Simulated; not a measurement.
HO: single-point calculation

HO, multiplicity 2, computed with CCSD(T)/def2-SVP, UHF.

The geometry was optimised with wB97X-V/def2-SVP.

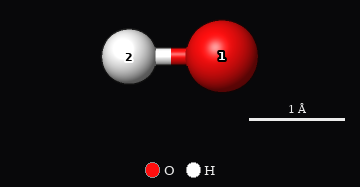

Figure 1. The structure as given in the input (ball-and-stick view, seen on its broad side; atoms are numbered from 1 in the order of the input). Bond lengths as drawn: H–O 0.98 Å.

Input file
```yaml
crystal:
  periodic: [false, false, false]
  atoms:
    - {symbol: O, position_ang: [-0.413528, -1.213749, 0.558789]}
    - {symbol: H, position_ang: [-0.179872, -1.120551, 1.504411]}
basis:
  gaussian:
    orbitals: def2-SVP
magnetization:
  spin_polarized: true
  initial_magnetization: 1
correlation:
  method: ccsd_t
  frozen_orbitals: {H: 0, O: 1}
scf:
  omitted_lower_state_checks: [cluster_reference, increment]
```

Hardware: 1 thread of Intel Xeon @ 2.90GHz (Ice Lake), 32 GiB of memory available, shared host.

Run as:
```bash
dft run in.yaml --threads 1 --pin off --max-ram 3480MiB --events-out events.jsonl --progress --plain --runs-dir runs
```

What the program printed
```
Functional definition: HF
  name "HF"
  exchange = exact_x
  correlation = 0
these checks for a lower state are left out or cut short: cluster_reference, increment
183 factors; integrals over basis functions are off by at most 1.2e-3 eV
mean field evaluation 1: about -2049.2335 eV, gradient 1.1e1 eV
mean field evaluation 2: about -2049.2337 eV, gradient 1.1e1 eV
mean field evaluation 4: about -2049.6871 eV, gradient 9.7e-1 eV
mean field evaluation 8: about -2049.6920 eV, gradient 2.9e-4 eV
mean field evaluation 16: about -2049.6920 eV, gradient 2.0e-5 eV
mean field -2049.69204763 eV, -75.3247934192 hartree, gradient 8.7e-7 eV, S^2 0.754929; 2 other end points of the search recorded, 0 dependent functions left out
1 core orbitals not correlated: weight in the atoms' cores, before any rotation towards them, 1.000 or more for the frozen orbitals, at most 0.000 for the correlated occupied ones
reference -2049.69204763 eV, -75.3247934192 hartree; 4, 3 occupied and 14, 15 virtual orbitals, 183 factors
second order -4.04873797 eV of doubles, -0.00000000 eV of singles
cycle   1  -4.34547945 eV  change   -3.0e-1 eV  update   2.9e-2
cycle   2  -4.44168076 eV  change   -9.6e-2 eV  update   1.0e-2
cycle   3  -4.45168956 eV  change   -1.0e-2 eV  update   3.4e-3
cycle   4  -4.45180192 eV  change   -1.1e-4 eV  update   1.5e-3
cycle   5  -4.45217210 eV  change   -3.7e-4 eV  update   6.1e-4
cycle   6  -4.45232352 eV  change   -1.5e-4 eV  update   1.9e-4
cycle   7  -4.45229952 eV  change    2.4e-5 eV  update   5.8e-5
cycle   8  -4.45229656 eV  change    3.0e-6 eV  update   1.6e-5
cycle   9  -4.45229581 eV  change    7.4e-7 eV  update   3.8e-6
perturbative correction -0.04823410 eV, -0.0017725706 hartree
Total energy: -2054.19257754 eV, -75.4901848429 hartree
Checks for a lower state left out: cluster_reference, increment
```

Key numbers

```csv
quantity,value
outcome,converged
total energy,−75.490185 hartree
SCF energy,−75.324793 hartree
MP2 energy,−75.473582 hartree
CCSD energy,−75.488412 hartree
correlation energy,−0.165391 hartree
(T) correction,−0.001773 hartree
basis functions,19
T1 diagnostic,0.006
⟨S²⟩,0.755
SCF solution under orbital rotations,stable
peak memory,0.087 GiB
```

Time and hardware: the run behind this (2 atoms in its input) needed 0.38 s (wall time) on one thread of Intel Xeon Platinum 8375C (Ice Lake). The machine was shared, so the time is rough. The program was a development build.
